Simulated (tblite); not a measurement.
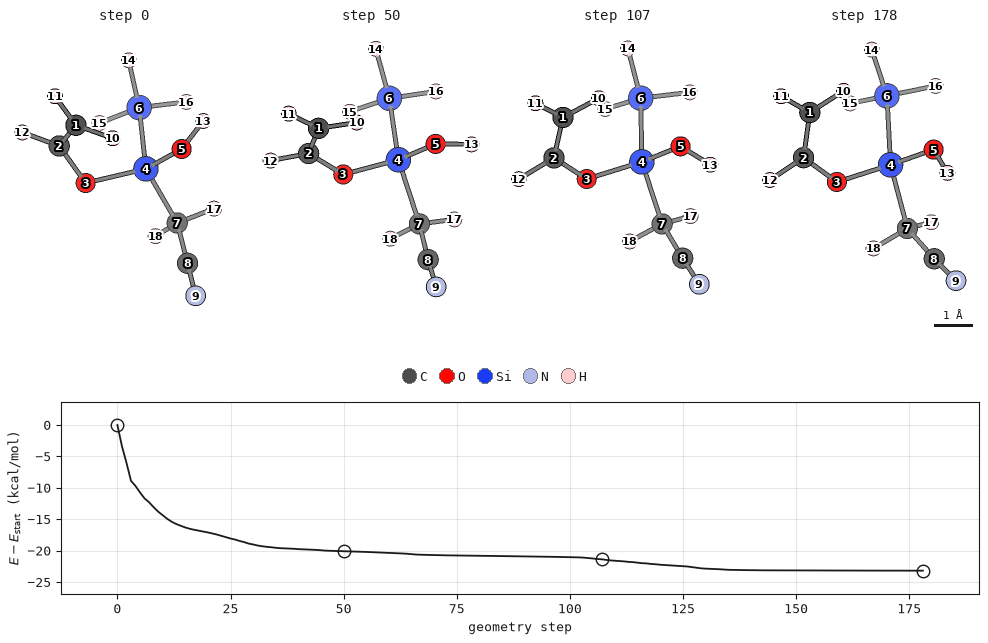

Frames of a relaxation of C4H9NO2Si2, marked on the history of the run. Style: ball-and-stick. Shown from a free direction.

Theory: tblite, GFN2-xTB geometry optimisation, gas phase. 

> Describe the path.

The energy falls by 23.2 kcal/mol in 178 geometry steps. The atom that moves furthest after the best rigid fit is H10 (1.59 Å). Largest moves by element: H 1.59 Å, N 0.65 Å, C 0.56 Å, O 0.40 Å, Si 0.37 Å. Among the contacts that change: O3–Si4 1.732 → 1.641 Å, Si4–O5 1.703 → 1.627 Å, Si4–Si6 2.229 → 2.298 Å, Si4–C7 1.862 → 1.930 Å. Bond angles that change, for instance: Si4–O5–H13 106.5° → 123.5°, O3–Si4–C7 113.1° → 97.9°, C2–O3–Si4 118.1° → 132.7°. Among other motions, groups turn about Si4–O5 by about 145°, C2–O3 by about 50°, Si4–C7 by about 25°. The run took 1.7 s on 1 thread of Arm Neoverse V1, on a shared host. From step 0 to 50: H13 moves most (0.85 Å), energy −20.1 kcal/mol. From step 50 to 107: H10 moves most (0.89 Å), energy −1.28 kcal/mol. From step 107 to 178: H13 moves most (0.40 Å), energy −1.81 kcal/mol.

```tsv
step	E − E(0), kcal/mol
0	0.00
1	-3.36
2	-6.00
3	-8.87
4	-9.70
5	-10.73
6	-11.67
7	-12.28
8	-13.07
9	-13.77
10	-14.34
19	-16.95
28	-18.62
37	-19.63
45	-19.92
54	-20.16
63	-20.43
72	-20.72
81	-20.81
90	-20.90
98	-20.99
107	-21.35
116	-21.98
125	-22.46
134	-22.99
143	-23.11
151	-23.13
160	-23.15
169	-23.16
178	-23.17
```
